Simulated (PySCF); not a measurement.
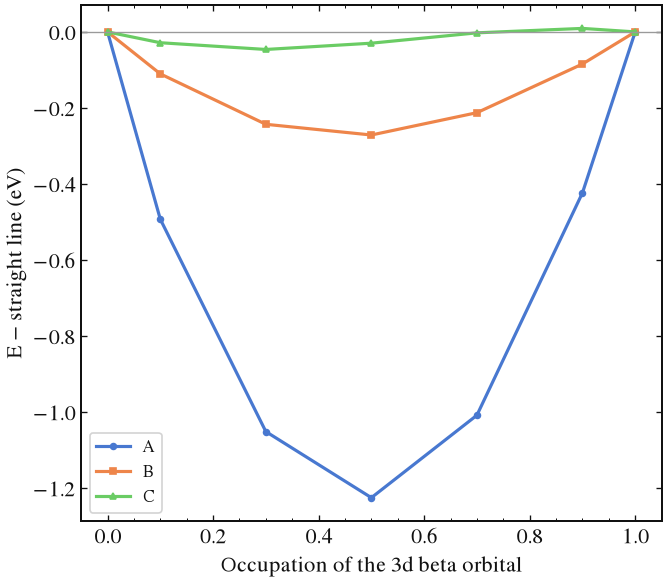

One 3d beta orbital of Co⁻ ([Ar] 3d⁸ 4s²) is emptied in steps. The plot gives the energy less the straight line between the integer ends. PySCF, def2-TZVPPD, non-relativistic, unrestricted single determinants, no spin-orbit coupling. The curves are BHandHLYP, BLYP and CAM-B3LYP in some order.

Question: Which curve is which method, and what does its shape mean?

Answer: A is BLYP: convex (delocalisation error), largest departure −1.2 eV, removal energy 1.588 eV; B is CAM-B3LYP: convex (delocalisation error), largest departure −0.27 eV, removal energy 1.056 eV; C is BHandHLYP: S-shaped, convex at low filling and concave at high, largest departure −0.046 eV, removal energy 0.2897 eV. The measured removal energy is 0.6623 eV. The exact energy is a straight line between whole electron numbers.

Time and hardware: 3 timed runs behind this took 16 to 20 s of wall time each, on one thread of Arm Neoverse N1 or Arm Neoverse V1. The hosts were shared with other jobs.
